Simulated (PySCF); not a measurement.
# fluorobenzene (C₆H₅F): core binding energies at several levels of theory, part 2 of 4

PySCF 2.14.0. Atoms count from 0.

## Step 5: X-ray photoelectron lines: PBE0, X2C

The job: settings as JSON, then the geometry in Å.

```
{"job": {"kind": "xps", "xc": "PBE0"}, "charge": 0, "multiplicity": 1}
F     -2.257719    -1.311525    -0.133284
C     -1.145644    -0.576571    -0.136310
C      0.087184    -1.218582    -0.153522
C      1.246556    -0.444581    -0.156600
C      1.168020     0.948057    -0.142541
C     -0.080484     1.569833    -0.125251
C     -1.248904     0.809603    -0.121989
H      0.121494    -2.309447    -0.164424
H      2.221040    -0.938115    -0.169898
H      2.079937     1.548797    -0.145262
H     -0.149384     2.660112    -0.114072
H     -2.237605     1.271759    -0.108644
```

With the program's defaults for keys left out, this is: delta-SCF UKS PBE0, pcX-2 on the ionised atom, pcseg-1 elsewhere, spin-free X2C.

Standard output:

```text
ground state, core basis on atom 0 (F), 154 functions
  cycle   1  E = -331.24166080  |g| = 4.85e-01
  cycle   2  E = -331.21349948  |g| = 6.48e-01
  cycle   3  E = -331.28479545  |g| = 7.70e-02
  cycle   4  E = -331.28603866  |g| = 3.59e-02
  cycle   5  E = -331.28637327  |g| = 9.86e-03
  cycle   6  E = -331.28639635  |g| = 2.87e-03
  cycle   7  E = -331.28639825  |g| = 6.27e-04
  cycle   8  E = -331.28639827  |g| = 1.64e-04
  E(ground) = -331.28657354 Eh
hole in F 1s of atom 0
  cycle   1  E = -304.94236785  |g| = 2.60e+00
  cycle   2  E = -304.85670641  |g| = 2.10e+00
  cycle   3  E = -305.73707303  |g| = 4.77e-01
  cycle   4  E = -305.76458440  |g| = 3.99e-01
  cycle   5  E = -305.85079087  |g| = 4.69e-02
  cycle   6  E = -305.85153165  |g| = 2.68e-02
  cycle   7  E = -305.85190710  |g| = 3.45e-03
  cycle   8  E = -305.85191306  |g| = 9.27e-04
  cycle   9  E = -305.85191336  |g| = 2.05e-04
  E(ion) = -305.85185792 Eh   <S^2> = 0.7553   hole on atom = 1.000   binding energy = 692.114 eV
ground state, core basis on atom 1 (C), 154 functions
  cycle   1  E = -331.24146555  |g| = 9.67e-02
  cycle   2  E = -331.24020275  |g| = 1.17e-01
  cycle   3  E = -331.24240610  |g| = 1.61e-02
  cycle   4  E = -331.24244026  |g| = 7.64e-03
  cycle   5  E = -331.24245636  |g| = 5.68e-04
  cycle   6  E = -331.24245631  |g| = 1.42e-04
  E(ground) = -331.24249164 Eh
hole in C 1s of atom 1
  cycle   1  E = -319.92838023  |g| = 1.52e+00
  cycle   2  E = -318.92086684  |g| = 2.07e+00
  cycle   3  E = -320.39718636  |g| = 4.48e-01
  cycle   4  E = -320.45002363  |g| = 2.98e-01
  cycle   5  E = -320.49827922  |g| = 6.48e-02
  cycle   6  E = -320.50000487  |g| = 1.59e-02
  cycle   7  E = -320.50013027  |g| = 4.97e-03
  cycle   8  E = -320.50015554  |g| = 3.04e-03
  cycle   9  E = -320.50017147  |g| = 1.56e-03
  cycle  10  E = -320.50018334  |g| = 7.39e-04
  cycle  11  E = -320.50018354  |g| = 4.28e-04
  E(ion) = -320.50015337 Eh   <S^2> = 0.7764   hole on atom = 1.000   binding energy = 292.314 eV
ground state, core basis on atom 2 (C), 154 functions
  cycle   1  E = -331.23768643  |g| = 6.25e-02
  cycle   2  E = -331.23753032  |g| = 3.53e-02
  cycle   3  E = -331.23762949  |g| = 2.80e-02
  cycle   4  E = -331.23783207  |g| = 4.93e-03
  cycle   5  E = -331.23783910  |g| = 3.02e-04
  E(ground) = -331.23797796 Eh
hole in C 1s of atom 2
  cycle   1  E = -319.99983075  |g| = 1.52e+00
  cycle   2  E = -319.30317331  |g| = 1.82e+00
  cycle   3  E = -320.47957313  |g| = 4.24e-01
  cycle   4  E = -320.53116571  |g| = 2.77e-01
  cycle   5  E = -320.57273806  |g| = 5.32e-02
  cycle   6  E = -320.57389351  |g| = 1.64e-02
  cycle   7  E = -320.57400353  |g| = 4.89e-03
  cycle   8  E = -320.57402114  |g| = 2.51e-03
  cycle   9  E = -320.57403056  |g| = 1.18e-03
  cycle  10  E = -320.57403609  |g| = 7.48e-04
  cycle  11  E = -320.57403680  |g| = 3.72e-04
  E(ion) = -320.57420353 Eh   <S^2> = 0.7697   hole on atom = 1.000   binding energy = 290.176 eV
ground state, core basis on atom 3 (C), 154 functions
  cycle   1  E = -331.23708088  |g| = 6.12e-02
  cycle   2  E = -331.23694264  |g| = 3.15e-02
  cycle   3  E = -331.23697885  |g| = 2.86e-02
  cycle   4  E = -331.23719378  |g| = 4.34e-03
  cycle   5  E = -331.23719837  |g| = 1.83e-04
  E(ground) = -331.23733687 Eh
hole in C 1s of atom 3
  cycle   1  E = -319.99549688  |g| = 1.52e+00
  cycle   2  E = -319.24529718  |g| = 1.85e+00
  cycle   3  E = -320.46553918  |g| = 4.38e-01
  cycle   4  E = -320.52291020  |g| = 2.84e-01
  cycle   5  E = -320.56903296  |g| = 5.70e-02
  cycle   6  E = -320.57040226  |g| = 1.43e-02
  cycle   7  E = -320.57050218  |g| = 5.39e-03
  cycle   8  E = -320.57052505  |g| = 3.16e-03
  cycle   9  E = -320.57053776  |g| = 1.62e-03
  cycle  10  E = -320.57054601  |g| = 1.22e-03
  cycle  11  E = -320.57054898  |g| = 4.07e-04
  E(ion) = -320.57069818 Eh   <S^2> = 0.7729   hole on atom = 1.000   binding energy = 290.254 eV
ground state, core basis on atom 4 (C), 154 functions
  cycle   1  E = -331.23697266  |g| = 6.06e-02
  cycle   2  E = -331.23685016  |g| = 2.93e-02
  cycle   3  E = -331.23685633  |g| = 2.83e-02
  cycle   4  E = -331.23706945  |g| = 3.92e-03
  cycle   5  E = -331.23707455  |g| = 1.69e-04
  E(ground) = -331.23741877 Eh
hole in C 1s of atom 4
  cycle   1  E = -320.00254048  |g| = 1.52e+00
  cycle   2  E = -319.22509474  |g| = 1.86e+00
  cycle   3  E = -320.46548380  |g| = 4.53e-01
  cycle   4  E = -320.52700711  |g| = 2.98e-01
  cycle   5  E = -320.57659368  |g| = 5.61e-02
  cycle   6  E = -320.57788759  |g| = 1.50e-02
  cycle   7  E = -320.57798611  |g| = 4.94e-03
  cycle   8  E = -320.57800333  |g| = 2.70e-03
  cycle   9  E = -320.57801283  |g| = 1.30e-03
  cycle  10  E = -320.57801840  |g| = 6.86e-04
  cycle  11  E = -320.57801951  |g| = 3.27e-04
  E(ion) = -320.57828358 Eh   <S^2> = 0.7711   hole on atom = 1.000   binding energy = 290.050 eV
```

Run time: 37 s. Hardware: 1 thread of Arm Neoverse V1, shared host; peak memory 0.6 GiB.

The holes in one table. −ε is the ground-state orbital energy:

```
     hole  stands for                       environment  ΔSCF (eV)  −ε (eV)   ⟨S²⟩
F1s on F0          F0                     aryl fluorine     692.11    675.1  0.755
C1s on C1          C1  aromatic carbon bearing fluorine     292.31    280.9  0.776
C1s on C2      C2, C6                       aromatic CH     290.18    278.8  0.770
C1s on C3      C3, C5                       aromatic CH     290.25    278.9  0.773
C1s on C4          C4                       aromatic CH     290.05    278.7  0.771
```

Each hole run stands for the others of its class of like atoms.

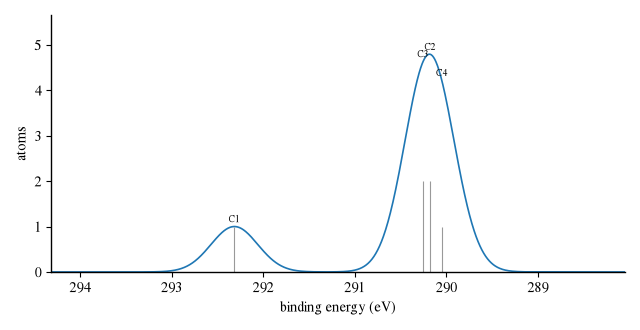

The C1s photoelectron lines, weighted by the number of atoms. Lines are broadened to a width of 0.60 eV (Gaussian).

## Step 6: X-ray photoelectron lines: PBE, X2C

The job, as its differences from that of step 5:

```diff
@@ -1,2 +1,2 @@
-{"job": {"kind": "xps", "xc": "PBE0"}, "charge": 0, "multiplicity": 1}
+{"job": {"kind": "xps", "xc": "PBE"}, "charge": 0, "multiplicity": 1}
 F     -2.257719    -1.311525    -0.133284
```

Level: delta-SCF UKS PBE, pcX-2 on the ionised atom, pcseg-1 elsewhere, spin-free X2C.

Standard output:

```text
ground state, core basis on atom 0 (F), 154 functions
  cycle   1  E = -331.20198230  |g| = 5.69e-01
  cycle   2  E = -331.09448662  |g| = 9.29e-01
  cycle   3  E = -331.26351071  |g| = 1.68e-01
  cycle   4  E = -331.27110155  |g| = 5.43e-02
  cycle   5  E = -331.27183795  |g| = 2.21e-02
  cycle   6  E = -331.27194903  |g| = 3.91e-03
  cycle   7  E = -331.27195113  |g| = 1.79e-03
  cycle   8  E = -331.27195314  |g| = 2.70e-04
  E(ground) = -331.27219845 Eh
hole in F 1s of atom 0
  cycle   1  E = -304.93397378  |g| = 2.61e+00
  cycle   2  E = -302.91800207  |g| = 2.88e+00
  cycle   3  E = -304.84003012  |g| = 1.28e+00
  cycle   4  E = -305.59841412  |g| = 6.74e-01
  cycle   5  E = -305.77691667  |g| = 3.48e-01
  cycle   6  E = -305.83999803  |g| = 1.22e-01
  cycle   7  E = -305.84741196  |g| = 1.24e-02
  cycle   8  E = -305.84746537  |g| = 5.08e-03
  cycle   9  E = -305.84747976  |g| = 6.54e-04
  cycle  10  E = -305.84747877  |g| = 2.40e-04
  E(ion) = -305.84739498 Eh   <S^2> = 0.7542   hole on atom = 1.000   binding energy = 691.844 eV
ground state, core basis on atom 1 (C), 154 functions
  cycle   1  E = -331.22693748  |g| = 1.07e-01
  cycle   2  E = -331.22352444  |g| = 1.61e-01
  cycle   3  E = -331.22776397  |g| = 3.19e-02
  cycle   4  E = -331.22782692  |g| = 2.27e-02
  cycle   5  E = -331.22797838  |g| = 1.77e-03
  cycle   6  E = -331.22798044  |g| = 3.24e-04
  E(ground) = -331.22803717 Eh
hole in C 1s of atom 1
  cycle   1  E = -319.93272114  |g| = 1.53e+00
  cycle   2  E = -316.57373191  |g| = 3.09e+00
  cycle   3  E = -320.04245819  |g| = 9.06e-01
  cycle   4  E = -320.22061805  |g| = 7.29e-01
  cycle   5  E = -320.49823444  |g| = 1.13e-01
  cycle   6  E = -320.50051889  |g| = 8.81e-02
  cycle   7  E = -320.50365862  |g| = 3.32e-02
  cycle   8  E = -320.50416026  |g| = 5.86e-03
  cycle   9  E = -320.50417407  |g| = 1.27e-03
  cycle  10  E = -320.50417563  |g| = 4.00e-04
  E(ion) = -320.50414267 Eh   <S^2> = 0.7667   hole on atom = 1.000   binding energy = 291.812 eV
ground state, core basis on atom 2 (C), 154 functions
  cycle   1  E = -331.22357753  |g| = 7.70e-02
  cycle   2  E = -331.22295127  |g| = 5.73e-02
  cycle   3  E = -331.22292277  |g| = 5.52e-02
  cycle   4  E = -331.22370088  |g| = 1.49e-02
  cycle   5  E = -331.22376484  |g| = 1.01e-03
  cycle   6  E = -331.22376510  |g| = 2.95e-04
  E(ground) = -331.22389822 Eh
hole in C 1s of atom 2
  cycle   1  E = -320.00176459  |g| = 1.53e+00
  cycle   2  E = -318.48886863  |g| = 2.30e+00
  cycle   3  E = -320.34613669  |g| = 6.39e-01
  cycle   4  E = -320.39637158  |g| = 5.57e-01
  cycle   5  E = -320.57004830  |g| = 1.23e-01
  cycle   6  E = -320.57497636  |g| = 6.53e-02
  cycle   7  E = -320.57647154  |g| = 1.66e-02
  cycle   8  E = -320.57657704  |g| = 5.13e-03
  cycle   9  E = -320.57658980  |g| = 1.19e-03
  cycle  10  E = -320.57659113  |g| = 5.70e-04
  cycle  11  E = -320.57659008  |g| = 1.98e-04
  E(ion) = -320.57676243 Eh   <S^2> = 0.7639   hole on atom = 1.000   binding energy = 289.723 eV
ground state, core basis on atom 3 (C), 154 functions
  cycle   1  E = -331.22305673  |g| = 7.57e-02
  cycle   2  E = -331.22248963  |g| = 5.20e-02
  cycle   3  E = -331.22224810  |g| = 5.84e-02
  cycle   4  E = -331.22316410  |g| = 1.25e-02
  cycle   5  E = -331.22320987  |g| = 7.34e-04
  cycle   6  E = -331.22320820  |g| = 3.52e-04
  E(ground) = -331.22336587 Eh
hole in C 1s of atom 3
  cycle   1  E = -319.99808557  |g| = 1.53e+00
  cycle   2  E = -318.37072974  |g| = 2.32e+00
  cycle   3  E = -320.29537912  |g| = 6.86e-01
  cycle   4  E = -320.37531066  |g| = 5.73e-01
  cycle   5  E = -320.56690921  |g| = 1.19e-01
  cycle   6  E = -320.57108645  |g| = 6.86e-02
  cycle   7  E = -320.57299125  |g| = 2.89e-02
  cycle   8  E = -320.57341730  |g| = 9.74e-03
  cycle   9  E = -320.57346591  |g| = 2.96e-03
  cycle  10  E = -320.57347063  |g| = 6.04e-04
  cycle  11  E = -320.57347089  |g| = 4.18e-04
  E(ion) = -320.57364329 Eh   <S^2> = 0.7654   hole on atom = 1.000   binding energy = 289.794 eV
ground state, core basis on atom 4 (C), 154 functions
  cycle   1  E = -331.22286686  |g| = 7.51e-02
  cycle   2  E = -331.22236715  |g| = 4.84e-02
  cycle   3  E = -331.22201995  |g| = 5.86e-02
  cycle   4  E = -331.22295953  |g| = 1.15e-02
  cycle   5  E = -331.22299870  |g| = 7.17e-04
  cycle   6  E = -331.22299749  |g| = 3.11e-04
  E(ground) = -331.22343970 Eh
hole in C 1s of atom 4
  cycle   1  E = -320.00452777  |g| = 1.53e+00
  cycle   2  E = -318.29723705  |g| = 2.36e+00
  cycle   3  E = -320.28497971  |g| = 7.10e-01
  cycle   4  E = -320.37958800  |g| = 5.91e-01
  cycle   5  E = -320.57582927  |g| = 1.03e-01
  cycle   6  E = -320.57961459  |g| = 4.74e-02
  cycle   7  E = -320.58051869  |g| = 1.60e-02
  cycle   8  E = -320.58060232  |g| = 5.58e-03
  cycle   9  E = -320.58061705  |g| = 1.15e-03
  cycle  10  E = -320.58061740  |g| = 6.72e-04
  cycle  11  E = -320.58061804  |g| = 1.70e-04
  E(ion) = -320.58094055 Eh   <S^2> = 0.7647   hole on atom = 1.000   binding energy = 289.597 eV
```

It took 19 s on 1 thread of Arm Neoverse V1, shared host; peak memory 0.53 GiB.

The holes in one table. −ε is the ground-state orbital energy:

```
     hole  stands for                       environment  ΔSCF (eV)  −ε (eV)   ⟨S²⟩
F1s on F0          F0                     aryl fluorine     691.84    661.1  0.754
C1s on C1          C1  aromatic carbon bearing fluorine     291.81    271.5  0.767
C1s on C2      C2, C6                       aromatic CH     289.72    269.5  0.764
C1s on C3      C3, C5                       aromatic CH     289.79    269.6  0.765
C1s on C4          C4                       aromatic CH     289.60    269.4  0.765
```

Each hole run stands for the others of its class of like atoms.

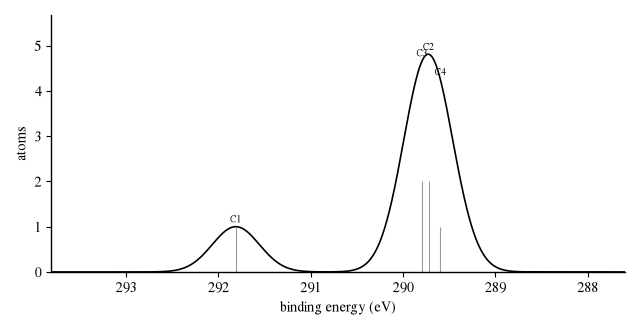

The C1s photoelectron lines, weighted by the number of atoms. Lines are broadened to a width of 0.60 eV (Gaussian).

[end of part 2 of 4]
